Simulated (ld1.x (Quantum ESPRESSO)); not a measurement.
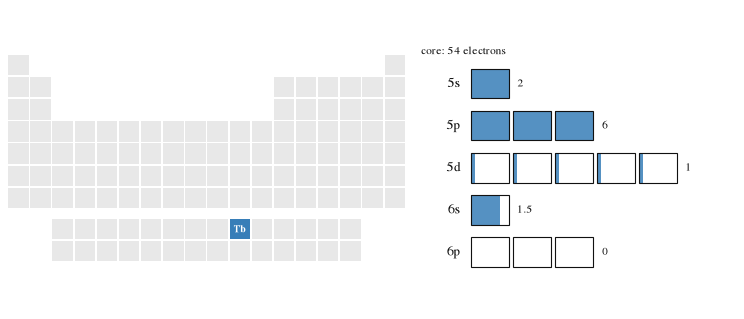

Left, the place of terbium in the periodic table; right, the valence shells of the reference configuration: a box for each of the 2l + 1 orbitals, shaded by the share of the shell that is filled, with the electron count at the right.

## Tb: pseudopotential generation (part 1 of 2)

Terbium (Tb, Z = 65), core [Kr] 4d10 4f8, reference valence 5s2 5p6 5d1 6s1.5 6p0 (an ion of charge +0.5), valence charge 11. Computed at this level: TM potential, BLYP, scalar-relativistic, made with ld1.x (Quantum ESPRESSO) 7.5.

**The input**
```
 &input
   title='Tb', zed=65., rel=1, dft='BLYP', iswitch=3,
   config='[Xe] 4f8 5d1 6s1.5 6p0',
   nld=3, rlderiv=2.40, eminld=-6.0, emaxld=5.0, deld=0.02
 /
 &inputp
   pseudotype=2, tm=.true., lloc=2,
   nlcc=.false.,
   file_pseudopw='Tb.UPF', file_wfcaegen='ae.wfc', file_wfcncgen='nc.wfc', file_beta='beta', file_chi='chi'
 /
3
5S  1  0   2.00   0.00  2.00  2.00  0.0
5P  2  1   6.00   0.00  1.90  1.90  0.0
5D  3  2   1.00   0.00  2.20  2.20  0.0
 &test
   configts(1)='5s2 5p6 5d1 6s1.5 6p0'
 /
```

**Input of the test run**
```
 &input
   title='Tb', zed=65., rel=1, dft='BLYP', iswitch=2,
   config='[Xe] 4f8 5d1 6s1.5 6p0'
 /
 &test
   file_pseudo='Tb.UPF', nconf=8,
   configts(1)='5s2 5p6 5d1 6s1.5 6p0',
   configts(2)='5s2 5p6 5d1 6s2 6p0',
   configts(3)='5s2 5p6 5d1 6s1 6p0',
   configts(4)='5s2 5p6 5d1 6s0 6p0',
   configts(5)='5s1 5p6 5d1 6s2 6p0',
   configts(6)='5s2 5p6 5d2 6s0 6p0',
   configts(7)='5s2 5p6 5d0 6s2 6p1',
   configts(8)='5s2 5p6 5d1.5 6s1.5 6p0'
 /
```

Hardware: 1 CPU thread, shared host.

Command:
```bash
ld1.x < Tb.in > Tb.out
```

**Output**
```
     Program LD1 v.7.5
     --------------------------- All-electron run ----------------------------

     Tb
     scalar relativistic calculation

     atomic number is 65.00
     dft =BLYP   lsd =0 sic =0 latt =0  beta=0.20 tr2=1.0E-14
     Exchange-correlation= BLYP
                           (   1   3   1   3   0   0   0)
     mesh =1263 r(mesh) =  99.54529 a.u. xmin = -7.00 dx = 0.01250
     1 Ry =  13.60569312 eV, c = 137.03599908

     n l     nl                  e(Ry)          e(Ha)          e(eV)
     1 0     1S 1( 2.00)     -3812.9385     -1906.4693    -51877.6717
     2 0     2S 1( 2.00)      -632.6697      -316.3348     -8607.9097
     2 1     2P 1( 6.00)      -562.2477      -281.1238     -7649.7692
     3 0     3S 1( 2.00)      -140.9211       -70.4606     -1917.3298
     3 1     3P 1( 6.00)      -119.2100       -59.6050     -1621.9350
     4 0     4S 1( 2.00)       -28.4905       -14.2452      -387.6329
     4 1     4P 1( 6.00)       -21.3333       -10.6666      -290.2539
     3 2     3D 1(10.00)       -90.9243       -45.4622     -1237.0887
     5 0     5S 1( 2.00)        -3.9768        -1.9884       -54.1069
     5 1     5P 1( 6.00)        -2.2570        -1.1285       -30.7083
     4 2     4D 1(10.00)       -11.5121        -5.7561      -156.6302
     4 3     4F 1( 8.00)        -0.8661        -0.4330       -11.7836
     5 2     5D 1( 1.00)        -0.3772        -0.1886        -5.1325
     6 0     6S 1( 1.50)        -0.4881        -0.2440        -6.6408
     6 1     6P 1( 0.00)        -0.2476        -0.1238        -3.3683

     final scf error:  3.9E-15 reached in  28 iterations

     Etot =  -23419.063579 Ry,  -11709.531790 Ha, -318632.592288 eV

     Ekin =   25209.523589 Ry,   12604.761794 Ha,  342993.041728 eV
     Encl =  -57190.195646 Ry,  -28595.097823 Ha, -778112.251604 eV
     Eh   =    9074.133317 Ry,    4537.066659 Ha,  123459.873270 eV
     Exc  =    -512.524839 Ry,    -256.262420 Ha,   -6973.255683 eV

     normalization and overlap integrals

     s(1S/1S) =  1.000000  <r> =   0.0215  <r2> =    0.0006  r(max) =   0.0136
     s(2S/2S) =  1.000000  <r> =   0.0915  <r2> =    0.0099  r(max) =   0.0772
     s(2P/2P) =  1.000000  <r> =   0.0809  <r2> =    0.0080  r(max) =   0.0632
     s(3S/3S) =  1.000000  <r> =   0.2394  <r2> =    0.0655  r(max) =   0.2205
     s(3P/3P) =  1.000000  <r> =   0.2381  <r2> =    0.0657  r(max) =   0.2150
     s(4S/4S) =  1.000000  <r> =   0.5408  <r2> =    0.3301  r(max) =   0.5031
     s(4P/4P) =  1.000000  <r> =   0.5727  <r2> =    0.3730  r(max) =   0.5289
     s(3D/3D) =  1.000000  <r> =   0.2165  <r2> =    0.0551  r(max) =   0.1761
     s(5S/5S) =  1.000000  <r> =   1.3065  <r2> =    1.9210  r(max) =   1.1772
     s(5P/5P) =  1.000000  <r> =   1.5351  <r2> =    2.6806  r(max) =   1.3339
     s(4D/4D) =  1.000000  <r> =   0.6214  <r2> =    0.4480  r(max) =   0.5491
     s(4F/4F) =  1.000000  <r> =   0.8409  <r2> =    0.9336  r(max) =   0.5491
     s(5D/5D) =  1.000000  <r> =   2.6866  <r2> =    8.7844  r(max) =   1.9408
     s(6S/6S) =  1.000000  <r> =   3.7552  <r2> =   15.9527  r(max) =   3.2401
     s(6P/6P) =  1.000000  <r> =   5.0549  <r2> =   29.1001  r(max) =   4.2657

     ------------------------ End of All-electron run ------------------------

     --------------------- Generating NC pseudopotential ---------------------

      Generating local pot.: lloc=2, matching radius rcloc =   2.2000

      Wfc   5S  rcut= 2.015  Using Troullier-Martins method

      Wfc   5P  rcut= 1.917  Using Troullier-Martins method

     ------------------- End of pseudopotential generation -------------------

     --------------------------- All-electron run ----------------------------

     Tb
     scalar relativistic calculation

     atomic number is 65.00
     dft =BLYP   lsd =0 sic =0 latt =0  beta=0.20 tr2=1.0E-14
     Exchange-correlation= BLYP
                           (   1   3   1   3   0   0   0)
     mesh =1263 r(mesh) =  99.54529 a.u. xmin = -7.00 dx = 0.01250
     1 Ry =  13.60569312 eV, c = 137.03599908

     n l     nl                  e(Ry)          e(Ha)          e(eV)
     1 0     1S 1( 2.00)     -3812.9385     -1906.4693    -51877.6717
     2 0     2S 1( 2.00)      -632.6697      -316.3348     -8607.9097
     2 1     2P 1( 6.00)      -562.2477      -281.1238     -7649.7692
     3 0     3S 1( 2.00)      -140.9211       -70.4606     -1917.3298
     3 1     3P 1( 6.00)      -119.2100       -59.6050     -1621.9350
     4 0     4S 1( 2.00)       -28.4905       -14.2452      -387.6329
     4 1     4P 1( 6.00)       -21.3333       -10.6666      -290.2539
     3 2     3D 1(10.00)       -90.9243       -45.4622     -1237.0887
     5 0     5S 1( 2.00)        -3.9768        -1.9884       -54.1069
     5 1     5P 1( 6.00)        -2.2570        -1.1285       -30.7083
     4 2     4D 1(10.00)       -11.5121        -5.7561      -156.6302
     4 3     4F 1( 8.00)        -0.8661        -0.4330       -11.7836
     5 2     5D 1( 1.00)        -0.3772        -0.1886        -5.1325
     6 0     6S 1( 1.50)        -0.4881        -0.2440        -6.6408
     6 1     6P 1( 0.00)        -0.2476        -0.1238        -3.3683

     final scf error:  3.9E-15 reached in  28 iterations

     Etot =  -23419.063579 Ry,  -11709.531790 Ha, -318632.592288 eV

     Ekin =   25209.523589 Ry,   12604.761794 Ha,  342993.041728 eV
     Encl =  -57190.195646 Ry,  -28595.097823 Ha, -778112.251604 eV
     Eh   =    9074.133317 Ry,    4537.066659 Ha,  123459.873270 eV
     Exc  =    -512.524839 Ry,    -256.262420 Ha,   -6973.255683 eV

     normalization and overlap integrals

     s(1S/1S) =  1.000000  <r> =   0.0215  <r2> =    0.0006  r(max) =   0.0136
     s(2S/2S) =  1.000000  <r> =   0.0915  <r2> =    0.0099  r(max) =   0.0772
     s(2P/2P) =  1.000000  <r> =   0.0809  <r2> =    0.0080  r(max) =   0.0632
     s(3S/3S) =  1.000000  <r> =   0.2394  <r2> =    0.0655  r(max) =   0.2205
     s(3P/3P) =  1.000000  <r> =   0.2381  <r2> =    0.0657  r(max) =   0.2150
     s(4S/4S) =  1.000000  <r> =   0.5408  <r2> =    0.3301  r(max) =   0.5031
     s(4P/4P) =  1.000000  <r> =   0.5727  <r2> =    0.3730  r(max) =   0.5289
     s(3D/3D) =  1.000000  <r> =   0.2165  <r2> =    0.0551  r(max) =   0.1761
     s(5S/5S) =  1.000000  <r> =   1.3065  <r2> =    1.9210  r(max) =   1.1772
     s(5P/5P) =  1.000000  <r> =   1.5351  <r2> =    2.6806  r(max) =   1.3339
     s(4D/4D) =  1.000000  <r> =   0.6214  <r2> =    0.4480  r(max) =   0.5491
     s(4F/4F) =  1.000000  <r> =   0.8409  <r2> =    0.9336  r(max) =   0.5491
     s(5D/5D) =  1.000000  <r> =   2.6866  <r2> =    8.7844  r(max) =   1.9408
     s(6S/6S) =  1.000000  <r> =   3.7552  <r2> =   15.9527  r(max) =   3.2401
     s(6P/6P) =  1.000000  <r> =   5.0549  <r2> =   29.1001  r(max) =   4.2657

     ------------------------ End of All-electron run ------------------------

     Computing logarithmic derivative in   2.38544
     Message from routine run_pseudo:
     Warning: convergence not achieved
     Computing logarithmic derivative in   2.38544
     Computing the partial wave expansion
     R is outside the sphere for l=    0 j= 0.00
     R is outside the sphere for l=    1 j= 0.00
       no projector for channel:   2

     ---------------------- Testing the pseudopotential ----------------------

     Tb
     scalar relativistic calculation

     atomic number is 65.00   valence charge is 11.00
     dft =BLYP   lsd =0 sic =0 latt =0  beta=0.20 tr2=1.0E-14
     mesh =1263 r(mesh) =  99.54529 xmin = -7.00 dx = 0.01250

     n l     nl             e AE (Ry)        e PS (Ry)    De AE-PS (Ry)
     1 0     5S   1( 2.00)       -3.97679       -3.97679       -0.00000
     2 1     5P   1( 6.00)       -2.25702       -2.25702        0.00001
     3 2     5D   1( 1.00)       -0.37723       -0.37723       -0.00000
     2 0     6S   1( 1.50)       -0.48809       -0.45871       -0.02938  !
     3 1     6P   1( 0.00)       -0.24756       -0.27169        0.02413  !

     eps = 7.9E-10  iter =201

     Etot =  -23419.063579 Ry,  -11709.531790 Ha, -318632.592288 eV
     Etotps =   -74.243052 Ry,     -37.121526 Ha,   -1010.128185 eV

     Ekin =      19.666193 Ry,       9.833096 Ha,     267.572183 eV
     Encl =    -139.066448 Ry,     -69.533224 Ha,   -1892.095412 eV
     Ehrt =      54.347692 Ry,      27.173846 Ha,     739.438025 eV
     Ecxc =      -9.038363 Ry,      -4.519182 Ha,    -122.973196 eV
     Epseu=      -0.152126 Ry,      -0.076063 Ha,      -2.069784 eV

     ---------------------- End of pseudopotential test ----------------------
```

**Output of the test run (extracts)**
```
     ---------------------- Testing the pseudopotential ----------------------

     Tb
     scalar relativistic calculation

     atomic number is 65.00   valence charge is 11.00
     dft =BLYP   lsd =0 sic =0 latt =0  beta=0.20 tr2=1.0E-14
     mesh =1263 r(mesh) =  99.54529 xmin = -7.00 dx = 0.01250

     n l     nl             e AE (Ry)        e PS (Ry)    De AE-PS (Ry)
     1 0     5S   1( 2.00)       -3.97679       -3.97679       -0.00000
     2 1     5P   1( 6.00)       -2.25702       -2.25702        0.00001
     3 2     5D   1( 1.00)       -0.37723       -0.37723       -0.00000
     2 0     6S   1( 1.50)       -0.48809       -0.45871       -0.02938  !
     3 1     6P   1( 0.00)       -0.24756       -0.27169        0.02413  !

     eps = 1.2E-11  iter =201

     Etot =  -23419.063580 Ry,  -11709.531790 Ha, -318632.592291 eV
     Etotps =   -74.243052 Ry,     -37.121526 Ha,   -1010.128185 eV

     Ekin =      19.666193 Ry,       9.833096 Ha,     267.572183 eV
     Encl =    -139.066448 Ry,     -69.533224 Ha,   -1892.095412 eV
     Ehrt =      54.347692 Ry,      27.173846 Ha,     739.438025 eV
     Ecxc =      -9.038363 Ry,      -4.519182 Ha,    -122.973196 eV
     Epseu=      -0.152126 Ry,      -0.076063 Ha,      -2.069784 eV

     ---------------------- End of pseudopotential test ----------------------

     ---------------------- Testing the pseudopotential ----------------------

     Tb
     scalar relativistic calculation

     atomic number is 65.00   valence charge is 11.00
     dft =BLYP   lsd =0 sic =0 latt =0  beta=0.20 tr2=1.0E-14
     mesh =1263 r(mesh) =  99.54529 xmin = -7.00 dx = 0.01250

     n l     nl             e AE (Ry)        e PS (Ry)    De AE-PS (Ry)
     1 0     5S   1( 2.00)       -3.75143       -3.75924        0.00782  !
     2 1     5P   1( 6.00)       -2.03194       -2.03964        0.00770  !
     3 2     5D   1( 1.00)       -0.16717       -0.17306        0.00589  !
     2 0     6S   1( 2.00)       -0.29807       -0.27632       -0.02174  !
     3 1     6P   1( 0.00)       -0.08788       -0.10699        0.01911  !

     eps = 1.5E-10  iter =201

     Etot =  -23419.259404 Ry,  -11709.629702 Ha, -318635.256625 eV
     Etotps =   -74.426206 Ry,     -37.213103 Ha,   -1012.620121 eV
     dEtot_ae =      -0.195825 Ry
     dEtot_ps =      -0.183154 Ry,   Delta E=      -0.012671 Ry

     Ekin =      19.683425 Ry,       9.841713 Ha,     267.806643 eV
     Encl =    -141.449462 Ry,     -70.724731 Ha,   -1924.517967 eV
     Ehrt =      56.648285 Ry,      28.324142 Ha,     770.739177 eV
     Ecxc =      -9.170399 Ry,      -4.585199 Ha,    -124.769629 eV
     Epseu=      -0.138056 Ry,      -0.069028 Ha,      -1.878344 eV

     ---------------------- End of pseudopotential test ----------------------

     ---------------------- Testing the pseudopotential ----------------------

     Tb
     scalar relativistic calculation

     atomic number is 65.00   valence charge is 11.00
     dft =BLYP   lsd =0 sic =0 latt =0  beta=0.20 tr2=1.0E-14
     mesh =1263 r(mesh) =  99.54529 xmin = -7.00 dx = 0.01250

     n l     nl             e AE (Ry)        e PS (Ry)    De AE-PS (Ry)
     1 0     5S   1( 2.00)       -4.22570       -4.21683       -0.00887  !
     2 1     5P   1( 6.00)       -2.50503       -2.49634       -0.00869  !
     3 2     5D   1( 1.00)       -0.60715       -0.60019       -0.00696  !
     2 0     6S   1( 1.00)       -0.69226       -0.65397       -0.03829  !
     3 1     6P   1( 0.00)       -0.42314       -0.45212        0.02899  !

     eps = 7.3E-10  iter =201

     Etot =  -23418.769105 Ry,  -11709.384553 Ha, -318628.585761 eV
     Etotps =   -73.965350 Ry,     -36.982675 Ha,   -1006.349849 eV
     dEtot_ae =       0.294475 Ry
     dEtot_ps =       0.277703 Ry,   Delta E=       0.016772 Ry

     Ekin =      19.608994 Ry,       9.804497 Ha,     266.793962 eV
     Encl =    -136.432438 Ry,     -68.216219 Ha,   -1856.257881 eV
     Ehrt =      51.924506 Ry,      25.962253 Ha,     706.468892 eV
     Ecxc =      -8.895584 Ry,      -4.447792 Ha,    -121.030592 eV
     Epseu=      -0.170828 Ry,      -0.085414 Ha,      -2.324230 eV

     ---------------------- End of pseudopotential test ----------------------

     ---------------------- Testing the pseudopotential ----------------------

     Tb
     scalar relativistic calculation

     atomic number is 65.00   valence charge is 11.00
     dft =BLYP   lsd =0 sic =0 latt =0  beta=0.20 tr2=1.0E-14
     mesh =1263 r(mesh) =  99.54529 xmin = -7.00 dx = 0.01250

     n l     nl             e AE (Ry)        e PS (Ry)    De AE-PS (Ry)
     1 0     5S   1( 2.00)       -4.78180       -4.75191       -0.02989  !
     2 1     5P   1( 6.00)       -3.05716       -3.02796       -0.02921  !
     3 2     5D   1( 1.00)       -1.11540       -1.09102       -0.02438  !
     2 0     6S   1( 0.00)       -1.13329       -1.07200       -0.06129  !
     3 1     6P   1( 0.00)       -0.80646       -0.84684        0.04039  !

     eps = 4.1E-10  iter =201

     Etot =  -23417.859795 Ry,  -11708.929897 Ha, -318616.213964 eV
     Etotps =   -73.104831 Ry,     -36.552416 Ha,    -994.641902 eV
     dEtot_ae =       1.203785 Ry
     dEtot_ps =       1.138221 Ry,   Delta E=       0.065564 Ry

     Ekin =      19.376533 Ry,       9.688266 Ha,     263.631156 eV
     Encl =    -130.547051 Ry,     -65.273526 Ha,   -1776.183120 eV
     Ehrt =      46.888332 Ry,      23.444166 Ha,     637.948254 eV
     Ecxc =      -8.597365 Ry,      -4.298682 Ha,    -116.973105 eV
     Epseu=      -0.225280 Ry,      -0.112640 Ha,      -3.065087 eV

     ---------------------- End of pseudopotential test ----------------------
```

(Continued in part 2.) Outcome of the run: generated; the pseudo-atom misses its reference levels by up to 0.40 eV (6s, which has no pseudo-wave of its own).

Timing: the calculation behind this needed 5.7 s on one thread (processor not recorded).
